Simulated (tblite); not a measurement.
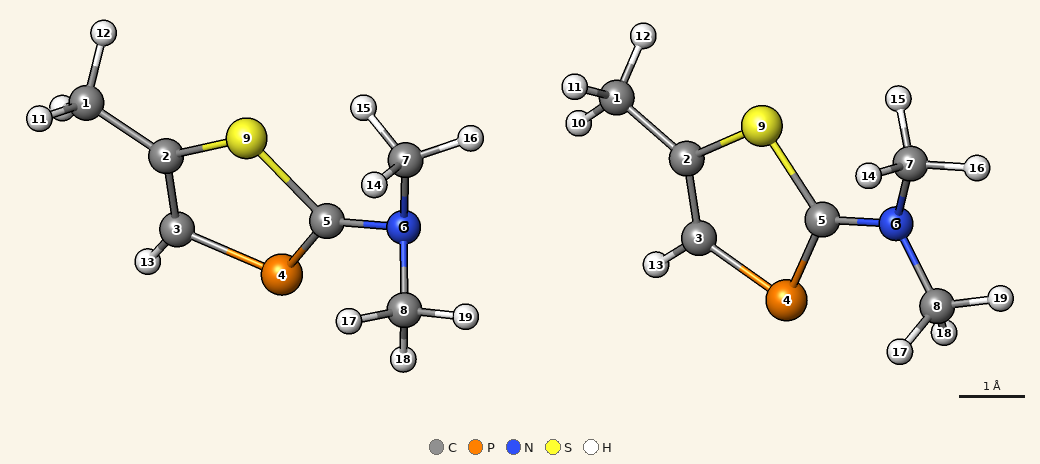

Two geometries of C₆H₁₀NPS, drawn at one scale. One is the start of a relaxation, the other its converged end. The picture is a ball-and-stick view, seen from a free direction.

Computed with GFN2-xTB geometry optimisation, gas phase in tblite 0.8.0. 

### Which one is relaxed?

The right one is the relaxed one. The energy falls by 2.313 eV in 115 geometry steps. H17 moves most after the best rigid fit: 0.79 Å. Largest moves by element: H 0.79 Å, P 0.65 Å, N 0.47 Å, C 0.45 Å, S 0.21 Å. Near-neighbour distances that change, for instance: C2–C3 1.486 → 1.348 Å, C3–P4 1.859 → 1.768 Å, C5–S9 1.823 → 1.740 Å, C5–N6 1.433 → 1.363 Å. Bond angles that change, for instance: C2–C3–H13 142.7° → 121.1°, C3–P4–C5 113.9° → 92.8°, C2–C3–P4 102.0° → 119.6°.
